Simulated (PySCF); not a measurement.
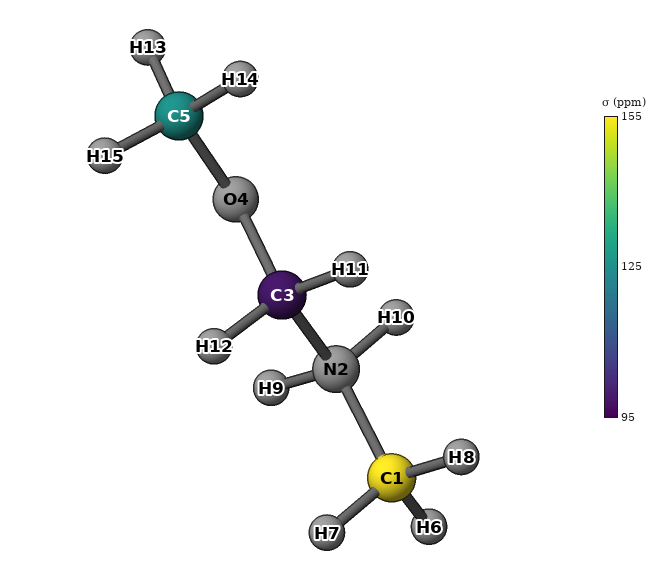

Atoms are coloured by their isotropic NMR shieldings (C only, the others grey). State: charge +1, singlet. Geometry: an end point of a reaction path computed with GFN2-xTB. Method: GIAO PBE0/pcSseg-1 NMR shielding, non-relativistic, gas phase (PySCF 2.14.0).

Give the isotropic NMR shieldings of the C atoms atom by atom.

| atom | σ (ppm) |
| --- | --- |
| C1 | 154.9 |
| C3 | 99.1 |
| C5 | 125.8 |

Cost: the PBE0/pcSseg-1 NMR shielding run behind this (15 atoms in its input) took 37 s of wall time on one thread (processor not recorded).
